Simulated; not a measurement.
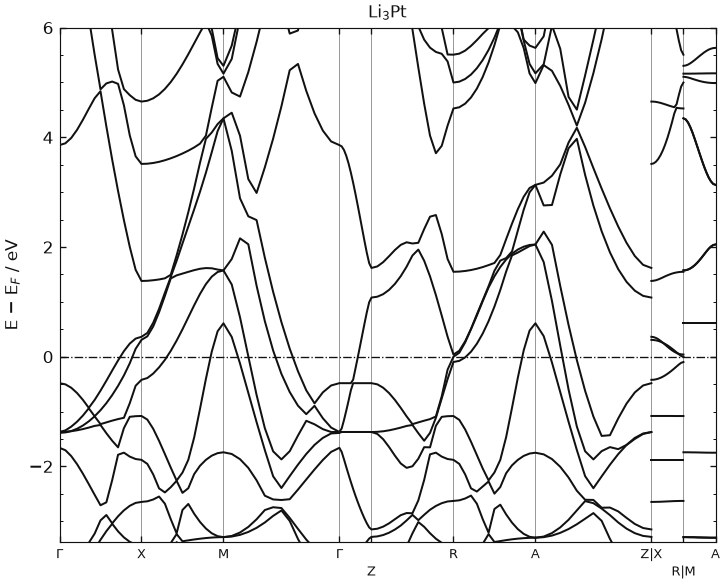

Band structure. Energies are counted from the Fermi level.

> What lattice type does the k path imply?

A primitive tetragonal lattice: the path Γ–X–M–Γ–Z–R–A–Z|X–R|M–A runs through the special points of its Brillouin zone.

Input of the run:

```
crystal:
  lattice:
    - [2.9166251, 0.0, 0.0]
    - [0.0, 2.9166251, 0.0]
    - [0.0, 0.0, 7.4533475]
  atoms:
    - { symbol: Li, position: [0.5, 0.5, 0.79467] }
    - { symbol: Li, position: [0.0, 0.0, 0.5] }
    - { symbol: Li, position: [0.5, 0.5, 0.20533] }
    - { symbol: Pt, position: [0.0, 0.0, 0.0] }
basis:
  ecutwfc: 420
kpoints:
  mp_grid: { grid: [16, 16, 6] }
  band_path:
    path:
      - [[0.0, 0.0, 0.0], [0.0, 0.5, 0.0], [0.5, 0.5, 0.0], [0.0, 0.0, 0.0], [0.0, 0.0, 0.5], [0.0, 0.5, 0.5], [0.5, 0.5, 0.5], [0.0, 0.0, 0.5]]
      - [[0.0, 0.5, 0.0], [0.0, 0.5, 0.5]]
      - [[0.5, 0.5, 0.0], [0.5, 0.5, 0.5]]
    npoints: 14
hamiltonian:
  xc: pbe
scf:
  occupations: { method: gaussian, width: 0.1 }
  n_extra_bands: 10
output:
  forces: true
  stress: true
  eigenvalues: true
  populations: true
  dos: { projected: true, de: 0.02, nscf_kmesh: { grid: [20, 20, 8] } }
  bader: true
  write_density: true
  write_potential: true
  elf: true
  volumetric_format: npy
```

Command:
```bash
dft run input.yaml --threads 1 --pin off --max-ram 3072MiB --backend cpu --events-out ev --progress --plain --runs-dir out
```

> Does this material conduct, going by its bands?

A metal: 4 bands cross the Fermi level along this path.

> Which levels at Γ lie nearest to the Fermi level?

At Γ the nearest levels lie 0.48 eV below and 3.86 eV above the Fermi level.

The structure is an invented one, so it need not be a known or stable phase. Spin-orbit coupling is left out, which matters for Pt.

Run time: the PBE single point behind this (4 atoms in its input) took 56 s (wall time) on one thread of Arm Neoverse V2, with a peak memory of 0.55 GiB. The host was shared, and the program was a development build.
